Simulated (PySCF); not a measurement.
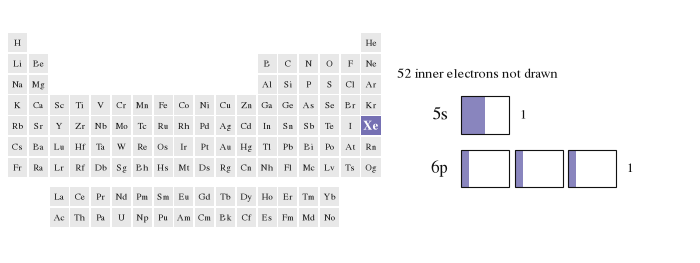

**Figure 1.** Left, the place of xenon in the periodic table; right, the outer shells of the nominal configuration: a box for each of the 2l + 1 orbitals, shaded by the share of the shell that is filled, with the electron count at the right.

## Xe: atomic calculation

- system: Xe, configuration 1s2 2s2 2p6 3s2 3p6 3d10 4s2 4p6 4d10 5s1 5p6 6p1, multiplicity 3.
- method: unrestricted CCSD(T), aug-cc-pVQZ-DK3, spin-free X2C-1e, Gaussian nucleus (PySCF)

The input:
```python
from pyscf import gto, scf, dft, mp, cc
import basis_set_exchange as bse
mol = gto.M(atom="Xe 0 0 0", charge=0, spin=2, symmetry="D2h",
            basis=gto.basis.parse(bse.get_basis("aug-cc-pVQZ-DK3", elements=["Xe"], fmt="nwchem")),
            nucmod="G")
mf = scf.UHF(mol).sfx2c1e()
mf.irrep_nelec = {'Ag': (9, 8), 'B1g': (2, 2), 'B2g': (2, 2), 'B3g': (2, 2), 'B1u': (4, 4), 'B2u': (5, 4), 'B3u': (4, 4)}
mf.kernel()
mycc = cc.CCSD(mf, frozen=23).run()
mycc.ccsd_t()
```

The script is an equivalent of what the driver set up; the driver started from orbitals of its own, so the log can be shorter than this script's would be, and it computed the properties (radii, ⟨L²⟩, response) afterwards. It held the occupations shell by shell, which the script's counts by irreducible representation don't always enforce.

Hardware: 1 CPU thread, shared host.

The program's output (extracts):
```
CC2 = 0
CCSD nocc = (np.int64(5), np.int64(3)), nmo = (79, 79)
frozen orbitals [[0, 1, 2, 3, 4, 5, 6, 7, 8, 9, 10, 11, 12, 13, 14, 15, 16, 17, 18, 19, 20, 21, 22], [0, 1, 2, 3, 4, 5, 6, 7, 8, 9, 10, 11, 12, 13, 14, 15, 16, 17, 18, 19, 20, 21, 22]]
max_cycle = 100
direct = 0
conv_tol = 1e-08
conv_tol_normt = 1e-06
diis_space = 8
diis_start_cycle = 0
Init t2, MP2 energy = -0.203368770856192
Init E_corr(UCCSD) = -0.203368770871223
cycle = 1  E_corr(UCCSD) = -0.354375815281914  dE = -0.151007044  norm(t1,t2) = 6.02489
cycle = 2  E_corr(UCCSD) = 0.435611516549584  dE = 0.789987332  norm(t1,t2) = 40.3081
cycle = 3  E_corr(UCCSD) = -0.244749892910249  dE = -0.680361409  norm(t1,t2) = 1080.19
cycle = 4  E_corr(UCCSD) = -0.258986895801534  dE = -0.0142370029  norm(t1,t2) = 49.6188
cycle = 5  E_corr(UCCSD) = -0.267355567681039  dE = -0.00836867188  norm(t1,t2) = 42.1066
cycle = 6  E_corr(UCCSD) = -0.271340164040786  dE = -0.00398459636  norm(t1,t2) = 36.2464
cycle = 7  E_corr(UCCSD) = -0.265718729466672  dE = 0.00562143457  norm(t1,t2) = 41.672
cycle = 8  E_corr(UCCSD) = -0.259939144739759  dE = 0.00577958473  norm(t1,t2) = 37.341
cycle = 9  E_corr(UCCSD) = -0.260132671789335  dE = -0.00019352705  norm(t1,t2) = 24.7439
cycle = 10  E_corr(UCCSD) = -0.259555534078925  dE = 0.00057713771  norm(t1,t2) = 19.7888
cycle = 11  E_corr(UCCSD) = -0.258862283810511  dE = 0.000693250268  norm(t1,t2) = 6.21043
cycle = 12  E_corr(UCCSD) = -0.269913831230494  dE = -0.0110515474  norm(t1,t2) = 1.18056
cycle = 13  E_corr(UCCSD) = -0.262507026467651  dE = 0.00740680476  norm(t1,t2) = 1.22522
cycle = 14  E_corr(UCCSD) = -0.266823929282522  dE = -0.00431690281  norm(t1,t2) = 1.26547
cycle = 15  E_corr(UCCSD) = -0.2715015638307  dE = -0.00467763455  norm(t1,t2) = 0.827418
cycle = 16  E_corr(UCCSD) = -0.272126386413623  dE = -0.000624822583  norm(t1,t2) = 0.521114
cycle = 17  E_corr(UCCSD) = -0.271934523870477  dE = 0.000191862543  norm(t1,t2) = 0.599139
cycle = 18  E_corr(UCCSD) = -0.272408913669706  dE = -0.000474389799  norm(t1,t2) = 0.306317
cycle = 19  E_corr(UCCSD) = -0.278739505951825  dE = -0.00633059228  norm(t1,t2) = 0.251961
cycle = 20  E_corr(UCCSD) = -0.274948548123887  dE = 0.00379095783  norm(t1,t2) = 0.280218
cycle = 21  E_corr(UCCSD) = -0.274109087631481  dE = 0.000839460492  norm(t1,t2) = 0.418383
cycle = 22  E_corr(UCCSD) = -0.273600656990045  dE = 0.000508430641  norm(t1,t2) = 0.619979
cycle = 23  E_corr(UCCSD) = -0.274254293237236  dE = -0.000653636247  norm(t1,t2) = 0.676158
cycle = 24  E_corr(UCCSD) = -0.272551629971693  dE = 0.00170266327  norm(t1,t2) = 0.758127
cycle = 25  E_corr(UCCSD) = -0.272439822497816  dE = 0.000111807474  norm(t1,t2) = 0.160068
cycle = 26  E_corr(UCCSD) = -0.274703495945451  dE = -0.00226367345  norm(t1,t2) = 0.32436
cycle = 27  E_corr(UCCSD) = -0.273598264248826  dE = 0.0011052317  norm(t1,t2) = 0.301121
cycle = 28  E_corr(UCCSD) = -0.274492565115239  dE = -0.000894300866  norm(t1,t2) = 0.204574
cycle = 29  E_corr(UCCSD) = -0.274667814064971  dE = -0.00017524895  norm(t1,t2) = 0.176309
cycle = 30  E_corr(UCCSD) = -0.274729603489365  dE = -6.17894244e-05  norm(t1,t2) = 0.163724
cycle = 31  E_corr(UCCSD) = -0.274816416096365  dE = -8.6812607e-05  norm(t1,t2) = 0.330547
cycle = 32  E_corr(UCCSD) = -0.274920702325109  dE = -0.000104286229  norm(t1,t2) = 0.274519
cycle = 33  E_corr(UCCSD) = -0.273983619443063  dE = 0.000937082882  norm(t1,t2) = 0.199782
cycle = 34  E_corr(UCCSD) = -0.272823656006245  dE = 0.00115996344  norm(t1,t2) = 0.582317
cycle = 35  E_corr(UCCSD) = -0.273815595433748  dE = -0.000991939428  norm(t1,t2) = 0.613795
cycle = 36  E_corr(UCCSD) = -0.273825308613268  dE = -9.71317952e-06  norm(t1,t2) = 0.411681
cycle = 37  E_corr(UCCSD) = -0.273692518040994  dE = 0.000132790572  norm(t1,t2) = 0.320398
cycle = 38  E_corr(UCCSD) = -0.27346985982901  dE = 0.000222658212  norm(t1,t2) = 0.324767
cycle = 39  E_corr(UCCSD) = -0.273499828360362  dE = -2.99685314e-05  norm(t1,t2) = 0.313388
cycle = 40  E_corr(UCCSD) = -0.273447057693552  dE = 5.27706668e-05  norm(t1,t2) = 0.371528
cycle = 41  E_corr(UCCSD) = -0.276172076835337  dE = -0.00272501914  norm(t1,t2) = 0.421673
cycle = 42  E_corr(UCCSD) = -0.274707747046918  dE = 0.00146432979  norm(t1,t2) = 1.70558
cycle = 43  E_corr(UCCSD) = -0.273850532119023  dE = 0.000857214928  norm(t1,t2) = 0.655477
cycle = 44  E_corr(UCCSD) = -0.274231020819856  dE = -0.000380488701  norm(t1,t2) = 0.677293
cycle = 45  E_corr(UCCSD) = -0.274213891617157  dE = 1.71292027e-05  norm(t1,t2) = 0.514819
cycle = 46  E_corr(UCCSD) = -0.274369720979511  dE = -0.000155829362  norm(t1,t2) = 0.94892
cycle = 47  E_corr(UCCSD) = -0.27355317446198  dE = 0.000816546518  norm(t1,t2) = 0.404361
cycle = 48  E_corr(UCCSD) = -0.273090147005352  dE = 0.000463027457  norm(t1,t2) = 0.893204
cycle = 49  E_corr(UCCSD) = -0.270884828761671  dE = 0.00220531824  norm(t1,t2) = 1.31024
cycle = 50  E_corr(UCCSD) = -0.271724583352455  dE = -0.000839754591  norm(t1,t2) = 1.40978
cycle = 51  E_corr(UCCSD) = -0.271073329616957  dE = 0.000651253735  norm(t1,t2) = 0.560337
cycle = 52  E_corr(UCCSD) = -0.273571583685788  dE = -0.00249825407  norm(t1,t2) = 1.1319
cycle = 53  E_corr(UCCSD) = -0.271708511729466  dE = 0.00186307196  norm(t1,t2) = 1.17457
cycle = 54  E_corr(UCCSD) = -0.272972757071399  dE = -0.00126424534  norm(t1,t2) = 1.27748
cycle = 55  E_corr(UCCSD) = -0.272515833473364  dE = 0.000456923598  norm(t1,t2) = 0.859596
cycle = 56  E_corr(UCCSD) = -0.271884743576181  dE = 0.000631089897  norm(t1,t2) = 1.65641
cycle = 57  E_corr(UCCSD) = -0.27174677529164  dE = 0.000137968285  norm(t1,t2) = 1.20539
cycle = 58  E_corr(UCCSD) = -0.278468562674497  dE = -0.00672178738  norm(t1,t2) = 1.43536
cycle = 59  E_corr(UCCSD) = -0.274039007920148  dE = 0.00442955475  norm(t1,t2) = 1.87737
cycle = 60  E_corr(UCCSD) = -0.274851599385798  dE = -0.000812591466  norm(t1,t2) = 2.74675
cycle = 61  E_corr(UCCSD) = -0.278268510401526  dE = -0.00341691102  norm(t1,t2) = 2.24074
cycle = 62  E_corr(UCCSD) = -0.278028283133949  dE = 0.000240227268  norm(t1,t2) = 2.28724
cycle = 63  E_corr(UCCSD) = -0.268166506429383  dE = 0.0098617767  norm(t1,t2) = 2.74487
cycle = 64  E_corr(UCCSD) = -0.269022432458458  dE = -0.000855926029  norm(t1,t2) = 3.72482
cycle = 65  E_corr(UCCSD) = -0.272987377034096  dE = -0.00396494458  norm(t1,t2) = 3.41429
cycle = 66  E_corr(UCCSD) = -0.269006219310796  dE = 0.00398115772  norm(t1,t2) = 4.00965
cycle = 67  E_corr(UCCSD) = -0.280810249645663  dE = -0.0118040303  norm(t1,t2) = 6.51294
cycle = 68  E_corr(UCCSD) = -0.27999943286287  dE = 0.000810816783  norm(t1,t2) = 2.97297
cycle = 69  E_corr(UCCSD) = -0.27971056181505  dE = 0.000288871048  norm(t1,t2) = 4.05324
cycle = 70  E_corr(UCCSD) = -0.275564976256178  dE = 0.00414558556  norm(t1,t2) = 5.18867
cycle = 71  E_corr(UCCSD) = -0.283646120270976  dE = -0.00808114401  norm(t1,t2) = 6.21096
cycle = 72  E_corr(UCCSD) = -0.282209552748237  dE = 0.00143656752  norm(t1,t2) = 5.15888
cycle = 73  E_corr(UCCSD) = -0.280335065519727  dE = 0.00187448723  norm(t1,t2) = 4.66398
cycle = 74  E_corr(UCCSD) = -0.287730643136914  dE = -0.00739557762  norm(t1,t2) = 5.96277
cycle = 75  E_corr(UCCSD) = -0.281874865491155  dE = 0.00585577765  norm(t1,t2) = 6.16658
cycle = 76  E_corr(UCCSD) = -0.300109473675782  dE = -0.0182346082  norm(t1,t2) = 6.1287
cycle = 77  E_corr(UCCSD) = -0.297355374080251  dE = 0.0027540996  norm(t1,t2) = 14.309
cycle = 78  E_corr(UCCSD) = -0.296712894463697  dE = 0.000642479617  norm(t1,t2) = 17.5543
cycle = 79  E_corr(UCCSD) = -0.273953643143768  dE = 0.0227592513  norm(t1,t2) = 20.8583
cycle = 80  E_corr(UCCSD) = -0.274788522527219  dE = -0.000834879383  norm(t1,t2) = 15.7486
cycle = 81  E_corr(UCCSD) = -0.287098841733385  dE = -0.0123103192  norm(t1,t2) = 15.7971
cycle = 82  E_corr(UCCSD) = -0.273887285663764  dE = 0.0132115561  norm(t1,t2) = 18.9148
cycle = 83  E_corr(UCCSD) = -0.293599976449422  dE = -0.0197126908  norm(t1,t2) = 18.8977
cycle = 84  E_corr(UCCSD) = -0.211879947263421  dE = 0.0817200292  norm(t1,t2) = 20.5168
cycle = 85  E_corr(UCCSD) = -0.28862698646126  dE = -0.0767470392  norm(t1,t2) = 71.1799
cycle = 86  E_corr(UCCSD) = -0.311348679803571  dE = -0.0227216933  norm(t1,t2) = 61.2316
cycle = 87  E_corr(UCCSD) = -0.330034186106345  dE = -0.0186855063  norm(t1,t2) = 65.7903
cycle = 88  E_corr(UCCSD) = -0.299711940650136  dE = 0.0303222455  norm(t1,t2) = 44.0638
cycle = 89  E_corr(UCCSD) = -0.279224347181835  dE = 0.0204875935  norm(t1,t2) = 44.8606
cycle = 90  E_corr(UCCSD) = -0.323550800170498  dE = -0.044326453  norm(t1,t2) = 71.6029
cycle = 91  E_corr(UCCSD) = -0.227948089870721  dE = 0.0956027103  norm(t1,t2) = 56.7324
cycle = 92  E_corr(UCCSD) = -0.378431587722803  dE = -0.150483498  norm(t1,t2) = 80.5168
cycle = 93  E_corr(UCCSD) = -0.147709201771925  dE = 0.230722386  norm(t1,t2) = 122.362
cycle = 94  E_corr(UCCSD) = -0.241098676884511  dE = -0.0933894751  norm(t1,t2) = 158.019
cycle = 95  E_corr(UCCSD) = -0.261593607521987
```

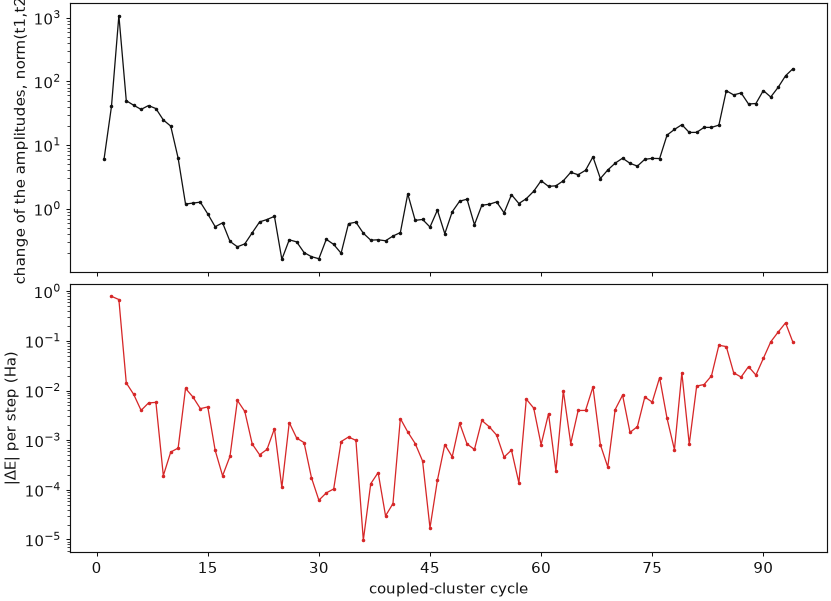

**Figure 2.** Convergence: change of the amplitudes, norm(t1,t2) and change of the energy from step to step (the smallest changes aren't drawn) against the coupled-cluster cycle. The residual ends far above where it began (6 at the start, 160 at the end), so the iteration has run away. It goes from 6.0 to 160 in 94 steps.

What the run reported:

| quantity | value |
| --- | --- |
| outcome | not converged |
| CCSD correlation | −0.259843 hartree |
| T1 diagnostic | 1.011 |
| CPU time | 76 s (integrals apart) |

What went wrong:

The run did not meet its convergence test, so its last values are not results. This is not the ground configuration of the species. To bear in mind: T1 above 0.03; largest double amplitude above 0.15.
